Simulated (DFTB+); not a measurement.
# Geometry relaxation, with input and output: CH$_{3}$FSSi (part 1 of 3)

- system: CH$_{3}$FSSi
- method: GFN1-xTB, R-SCC, dispersion built in (DFTB+ 25.1)

The geometry comes from this level: GFN2-xTB.

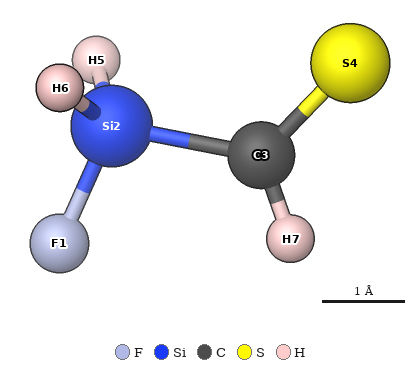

The input geometry (ball-and-stick view, seen at a tilt; atoms are numbered from 1 in the order of the input).

### Input (dftb_in.hsd)
```
Geometry = GenFormat {
  7 C
  F Si C S H
     1  1     -1.757750      0.877590      0.070740
     2  2     -0.153660      0.793820     -0.022400
     3  3      0.223200     -1.057950      0.025400
     4  4      1.719840     -1.679560     -0.007800
     5  5      0.212850      1.365560     -1.306030
     6  5      0.361430      1.461750      1.159630
     7  5     -0.605920     -1.761210      0.080470
}
Driver = GeometryOptimisation {
  Optimiser = Rational {}
  MaxSteps = 100
  Convergence = {
    GradElem = 0.001
  }
  AppendGeometries = Yes
}
Hamiltonian = xTB {
  Method = "GFN1-xTB"
}
Analysis = {
  PrintForces = Yes
}
Options = {
  WriteResultsTag = Yes
}
ParserOptions = {
  ParserVersion = 14
}
```

Hardware: 1 thread of Intel Xeon @ 2.50GHz (Skylake/Cascade Lake), 32 GiB of memory available, shared host.

Command:
```bash
dftb+ > output.log
```

### Output
```
|  DFTB+ development version (commit: a23bfb2)

Reading input file 'dftb_in.hsd'
Parser version: 14

--------------------------------------------------------------------------------

Processed input in HSD format written to 'dftb_pin.hsd'

Starting initialization...
--------------------------------------------------------------------------------
OpenMP threads:              1
Chosen random seed:          316695107
Current stacksize:           unlimited
Mode:                        Geometry optimisation relaxation
Self consistent charges:     Yes
SCC-tolerance:                 0.100000E-04
Max. scc iterations:                    100
Shell resolved Hubbard:      Yes
Spin polarisation:           No
Nr. of up electrons:            12.000000
Nr. of down electrons:          12.000000
Periodic boundaries:         No
Electronic solver:           Relatively robust
Mixer:                       Broyden mixer
Mixing parameter:                  0.200000
Nr. of chrg. vec. in memory:            100
Max. SCC-cycles:                        100
Max. nr. of geometry steps:             100
tblite library version:      0.3.0
-> parametrization:          GFN1-xTB
-> repulsion:                Yes
-> dispersion:               Yes
-> halogen bonding:          Yes
-> electrostatics:           Yes
   -> isotropic:             Yes
   -> anisotropic:           No
   -> third-order:           Yes
Electronic temperature:              0.950045E-03 H      0.258520E-01 eV
Initial charges:             Set automatically (system chrg:   0.000E+00)
Included shells:             F:  s, p
                            Si:  s, p, d
                             C:  s, p
                             S:  s, p, d
                             H:  s, s2
Extra options:
                             Mulliken analysis
                             Force calculation
Force type                   original

--------------------------------------------------------------------------------

***  Geometry step: 0

 iSCC Total electronic   Diff electronic      SCC error
    1   -0.14436938E+02    0.00000000E+00    0.92673876E+00
    2   -0.14517965E+02   -0.14436938E+02    0.77726420E+00
    3   -0.14533396E+02   -0.81026524E-01    0.51419203E+00
    4   -0.14526486E+02   -0.15431335E-01    0.20257221E+00
    5   -0.14530661E+02    0.69095997E-02    0.75917717E-01
    6   -0.14533532E+02   -0.41744527E-02    0.47556278E-01
    7   -0.14533939E+02   -0.28715482E-02    0.24142358E-01
    8   -0.14534105E+02   -0.40643503E-03    0.59582408E-02
    9   -0.14534112E+02   -0.16669056E-03    0.79141173E-03
   10   -0.14534113E+02   -0.69503270E-05    0.14896365E-03
   11   -0.14534113E+02   -0.16125065E-06    0.47427645E-04
   12   -0.14534113E+02   -0.46144617E-08    0.53323249E-04
   13   -0.14534113E+02    0.85841734E-09    0.23240950E-04
   14   -0.14534113E+02   -0.93400665E-09    0.21758649E-06

Total Energy:                      -14.4491896869 H         -393.1825 eV
Extrapolated to 0K:                -14.4491896869 H         -393.1825 eV
Total Mermin free energy:          -14.4491896869 H         -393.1825 eV
Force related energy:              -14.4491896869 H         -393.1825 eV

total energy  -1.4449190E+01 H       energy change -1.4449190E+01 H
gradient norm  3.0473435E-02 H/a0    max. gradient  1.6957319E-02 H/a0
step length    0.0000000E+00 a0      max. step      0.0000000E+00 a0

--------------------------------------------------------------------------------

***  Geometry step: 1

 iSCC Total electronic   Diff electronic      SCC error
    1   -0.14532755E+02    0.00000000E+00    0.81188768E-02
    2   -0.14532766E+02    0.13576956E-02    0.43308264E-02
    3   -0.14532768E+02   -0.10744779E-04    0.26181464E-02
    4   -0.14532767E+02   -0.19384643E-05    0.10610798E-02
    5   -0.14532768E+02    0.94694293E-07    0.38880709E-03
    6   -0.14532768E+02   -0.15655652E-06    0.38764736E-04
    7   -0.14532768E+02   -0.36169272E-07    0.14913898E-04
    8   -0.14532768E+02   -0.82258111E-09    0.10019777E-04
    9   -0.14532768E+02   -0.15903723E-10    0.81415008E-06

Total Energy:                      -14.4497845809 H         -393.1986 eV
Extrapolated to 0K:                -14.4497845809 H         -393.1986 eV
Total Mermin free energy:          -14.4497845809 H         -393.1986 eV
Force related energy:              -14.4497845809 H         -393.1986 eV

total energy  -1.4449785E+01 H       energy change -5.9489402E-04 H
gradient norm  1.1984108E-02 H/a0    max. gradient  5.7531399E-03 H/a0
step length    3.0473435E-02 a0      max. step      1.6957319E-02 a0

--------------------------------------------------------------------------------

***  Geometry step: 2

 iSCC Total electronic   Diff electronic      SCC error
    1   -0.14532778E+02    0.00000000E+00    0.53708773E-02
    2   -0.14532784E+02   -0.99646905E-05    0.29259604E-02
    3   -0.14532785E+02   -0.59496679E-05    0.18913912E-02
    4   -0.14532785E+02   -0.12702483E-05    0.80557071E-03
    5   -0.14532785E+02   -0.26524440E-07    0.27358918E-03
    6   -0.14532785E+02   -0.23331133E-07    0.49658963E-04
    7   -0.14532785E+02   -0.17394724E-07    0.18773319E-04
    8   -0.14532785E+02   -0.48429527E-09    0.57478774E-05

Total Energy:                      -14.4499495039 H         -393.2031 eV
Extrapolated to 0K:                -14.4499495039 H         -393.2031 eV
Total Mermin free energy:          -14.4499495039 H         -393.2031 eV
Force related energy:              -14.4499495039 H         -393.2031 eV

total energy  -1.4449950E+01 H       energy change -1.6492299E-04 H
gradient norm  8.4222794E-03 H/a0    max. gradient  3.8937607E-03 H/a0
step length    2.0212419E-02 a0      max. step      9.5869075E-03 a0

--------------------------------------------------------------------------------

***  Geometry step: 3

 iSCC Total electronic   Diff electronic      SCC error
    1   -0.14533412E+02    0.00000000E+00    0.34265990E-02
    2   -0.14533415E+02   -0.62710996E-03    0.22506959E-02
    3   -0.14533415E+02   -0.27561913E-05    0.14311889E-02
    4   -0.14533415E+02   -0.56807800E-06    0.60664916E-03
    5   -0.14533415E+02   -0.23328854E-07    0.18963547E-03
    6   -0.14533415E+02   -0.10605872E-07    0.51254205E-04
    7   -0.14533415E+02   -0.63666956E-08    0.16855186E-04
    8   -0.14533415E+02   -0.25679192E-09    0.22889839E-05

Total Energy:                      -14.4500665770 H         -393.2063 eV
Extrapolated to 0K:                -14.4500665770 H         -393.2063 eV
Total Mermin free energy:          -14.4500665770 H         -393.2063 eV
Force related energy:              -14.4500665770 H         -393.2063 eV

total energy  -1.4450067E+01 H       energy change -1.1707318E-04 H
gradient norm  9.1227229E-03 H/a0    max. gradient  4.7959054E-03 H/a0
step length    2.1389404E-02 a0      max. step      9.4258571E-03 a0

--------------------------------------------------------------------------------

***  Geometry step: 4

 iSCC Total electronic   Diff electronic      SCC error
    1   -0.14534866E+02    0.00000000E+00    0.50106953E-02
    2   -0.14534869E+02   -0.14509110E-02    0.31078028E-02
    3   -0.14534870E+02   -0.30383909E-05    0.18100505E-02
    4   -0.14534870E+02   -0.51172472E-06    0.80044345E-03
    5   -0.14534870E+02   -0.26690484E-07    0.18652547E-03
    6   -0.14534870E+02   -0.25970751E-07    0.64479108E-04
    7   -0.14534870E+02   -0.39624517E-08    0.97382431E-05

Total Energy:                      -14.4502462395 H         -393.2112 eV
Extrapolated to 0K:                -14.4502462395 H         -393.2112 eV
Total Mermin free energy:          -14.4502462395 H         -393.2112 eV
Force related energy:              -14.4502462395 H         -393.2112 eV

total energy  -1.4450246E+01 H       energy change -1.7966249E-04 H
gradient norm  1.0833082E-02 H/a0    max. gradient  5.8601165E-03 H/a0
step length    4.1405167E-02 a0      max. step      1.8942118E-02 a0

--------------------------------------------------------------------------------

***  Geometry step: 5

 iSCC Total electronic   Diff electronic      SCC error
    1   -0.14536585E+02    0.00000000E+00    0.47667887E-02
    2   -0.14536588E+02   -0.17153674E-02    0.31871428E-02
    3   -0.14536589E+02   -0.31820485E-05    0.17660887E-02
    4   -0.14536589E+02   -0.64774487E-06    0.69417913E-03
    5   -0.14536589E+02   -0.57690665E-07    0.15716831E-03
    6   -0.14536589E+02   -0.27220382E-07    0.63240673E-04
    7   -0.14536589E+02   -0.50670153E-08    0.15406286E-04
    8   -0.14536589E+02   -0.14526158E-09    0.66716539E-05

Total Energy:                      -14.4504427780 H         -393.2166 eV
Extrapolated to 0K:                -14.4504427780 H         -393.2166 eV
Total Mermin free energy:          -14.4504427780 H         -393.2166 eV
Force related energy:              -14.4504427780 H         -393.2166 eV

total energy  -1.4450443E+01 H       energy change -1.9653843E-04 H
gradient norm  1.0798740E-02 H/a0    max. gradient  5.8590452E-03 H/a0
step length    5.5537442E-02 a0      max. step      2.4748897E-02 a0

--------------------------------------------------------------------------------

***  Geometry step: 6

 iSCC Total electronic   Diff electronic      SCC error
    1   -0.14537775E+02    0.00000000E+00    0.48192276E-02
    2   -0.14537782E+02   -0.11856622E-02    0.17821335E-02
    3   -0.14537783E+02   -0.67344575E-05    0.11432354E-02
    4   -0.14537784E+02   -0.16532954E-05    0.54363777E-03
    5   -0.14537784E+02   -0.33953928E-06    0.46349537E-04
    6   -0.14537784E+02   -0.43476884E-08    0.23662625E-04
    7   -0.14537784E+02   -0.50043170E-09    0.86796960E-05

Total Energy:                      -14.4506175797 H         -393.2213 eV
Extrapolated to 0K:                -14.4506175797 H         -393.2213 eV
Total Mermin free energy:          -14.4506175797 H         -393.2213 eV
Force related energy:              -14.4506175797 H         -393.2213 eV

total energy  -1.4450618E+01 H       energy change -1.7480172E-04 H
gradient norm  9.3703126E-03 H/a0    max. gradient  3.9234267E-03 H/a0
step length    5.7498570E-02 a0      max. step      2.7839205E-02 a0

--------------------------------------------------------------------------------

***  Geometry step: 7

 iSCC Total electronic   Diff electronic      SCC error
    1   -0.14538094E+02    0.00000000E+00    0.51698364E-02
    2   -0.14538102E+02   -0.31023606E-03    0.18876546E-02
    3   -0.14538104E+02   -0.82474227E-05    0.76634548E-03
    4   -0.14538104E+02   -0.19685836E-05    0.26095677E-03
    5   -0.14538104E+02   -0.46155111E-06    0.58090053E-04
    6   -0.14538104E+02   -0.61272694E-08    0.18285490E-04
    7   -0.14538104E+02   -0.15391421E-09    0.45172264E-05

Total Energy:                      -14.4507670672 H         -393.2254 eV
Extrapolated to 0K:                -14.4507670672 H         -393.2254 eV
Total Mermin free energy:          -14.4507670672 H         -393.2254 eV
Force related energy:              -14.4507670672 H         -393.2254 eV

total energy  -1.4450767E+01 H       energy change -1.4948748E-04 H
gradient norm  9.1871193E-03 H/a0    max. gradient  4.3787052E-03 H/a0
step length    5.2093093E-02 a0      max. step      2.6952196E-02 a0

--------------------------------------------------------------------------------

***  Geometry step: 8

 iSCC Total electronic   Diff electronic      SCC error
    1   -0.14537638E+02    0.00000000E+00    0.64954811E-02
    2   -0.14537650E+02    0.46596498E-03    0.21797909E-02
    3   -0.14537652E+02   -0.11203460E-04    0.14095194E-02
    4   -0.14537653E+02   -0.23054612E-05    0.65657105E-03
    5   -0.14537653E+02   -0.64612201E-06    0.12751230E-03
    6   -0.14537653E+02   -0.98520694E-08    0.51273199E-04
    7   -0.14537653E+02   -0.52578386E-09    0.96471578E-05

Total Energy:                      -14.4509435910 H         -393.2302 eV
Extrapolated to 0K:                -14.4509435910 H         -393.2302 eV
Total Mermin free energy:          -14.4509435910 H         -393.2302 eV
Force related energy:              -14.4509435910 H         -393.2302 eV

total energy  -1.4450944E+01 H       energy change -1.7652383E-04 H
gradient norm  1.0948879E-02 H/a0    max. gradient  6.0548753E-03 H/a0
step length    6.2799525E-02 a0      max. step      3.3751076E-02 a0

--------------------------------------------------------------------------------

***  Geometry step: 9

 iSCC Total electronic   Diff electronic      SCC error
    1   -0.14536205E+02    0.00000000E+00    0.92298324E-02
    2   -0.14536224E+02    0.14476946E-02    0.41250481E-02
    3   -0.14536227E+02   -0.19336325E-04    0.30713896E-02
    4   -0.14536228E+02   -0.31050265E-05    0.11556995E-02
    5   -0.14536228E+02   -0.93814871E-06    0.22919916E-03
    6   -0.14536228E+02   -0.66910571E-07    0.83237388E-04
    7   -0.14536228E+02   -0.75163538E-08    0.23953183E-04
    8   -0.14536228E+02   -0.32638425E-09    0.69950226E-05

Total Energy:                      -14.4511989917 H         -393.2371 eV
Extrapolated to 0K:                -14.4511989917 H         -393.2371 eV
Total Mermin free energy:          -14.4511989917 H         -393.2371 eV
Force related energy:              -14.4511989917 H         -393.2371 eV

total energy  -1.4451199E+01 H       energy change -2.5540072E-04 H
gradient norm  1.3869465E-02 H/a0    max. gradient  6.8420404E-03 H/a0
step length    9.3490729E-02 a0      max. step      5.1391787E-02 a0

--------------------------------------------------------------------------------

***  Geometry step: 10

 iSCC Total electronic   Diff electronic      SCC error
    1   -0.14533512E+02    0.00000000E+00    0.12919608E-01
    2   -0.14533547E+02    0.27165372E-02    0.72625202E-02
    3   -0.14533551E+02   -0.34917728E-04    0.52151571E-02
    4   -0.14533552E+02   -0.40503675E-05    0.16178177E-02
    5   -0.14533552E+02   -0.10741046E-05    0.58473409E-03
    6   -0.14533552E+02   -0.25730028E-06    0.17746310E-03
    7   -0.14533552E+02   -0.37975791E-07    0.54128869E-04
    8   -0.14533552E+02   -0.11706813E-08    0.14388097E-04
    9   -0.14533552E+02   -0.10546408E-09    0.25814548E-05

Total Energy:                      -14.4515718478 H         -393.2473 eV
Extrapolated to 0K:                -14.4515718478 H         -393.2473 eV
Total Mermin free energy:          -14.4515718478 H         -393.2473 eV
Force related energy:              -14.4515718478 H         -393.2473 eV

total energy  -1.4451572E+01 H       energy change -3.7285605E-04 H
gradient norm  1.6929241E-02 H/a0    max. gradient  8.1072299E-03 H/a0
step length    1.4036672E-01 a0      max. step      8.1184154E-02 a0

--------------------------------------------------------------------------------

***  Geometry step: 11
```

The DFTB+ run behind this (7 atoms in its input) took 0.64 s (wall time) on one thread of Intel Xeon Platinum 8259CL (Skylake/Cascade Lake). The machine was shared, so the time is rough.
